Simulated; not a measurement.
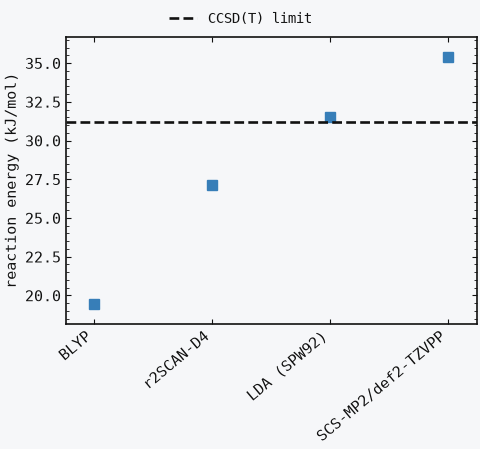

Electronic reaction energy of C₂H₆FNSi (CN(C)[Si]F) [singlet] + H₂S (S) → SiHSF (F[Si]S) [singlet] + C₂H₇N (CNC) (SMILES in brackets) at several levels (functionals in def2-TZVPP unless a basis is named), isolated molecules at PBE0-D4 triple-zeta geometries, minima by their frequencies, no zero-point or thermal terms. The line is frozen-core CCSD(T) at the basis limit (MP2 extrapolated from triple and quadruple zeta, plus CCSD(T) less MP2 in a smaller set). No dispersion term is added to BLYP. The distance of SCS-MP2/def2-TZVPP to the limit includes basis error.

What do zero-point energy and temperature add?

Answer. Zero-point change 9.7 kJ/mol; at 298.15 K and 1 bar the CCSD(T) limit plus thermal terms gives an enthalpy of reaction of 38.7 and a free energy of 33.1 kJ/mol (harmonic PBE0-D4 modes, ideal gas).

Give the values.

Answer.
| level | kJ/mol | less CCSD(T) limit |
| --- | --- | --- |
| BLYP | 19.4 | −11.8 |
| r2SCAN-D4 | 27.1 | −4.1 |
| LDA (SPW92) | 31.5 | 0.3 |
| SCS-MP2/def2-TZVPP | 35.4 | 4.2 |
| CCSD(T) limit | 31.2 | 0.0 |

Note: one conformer of each flexible molecule.
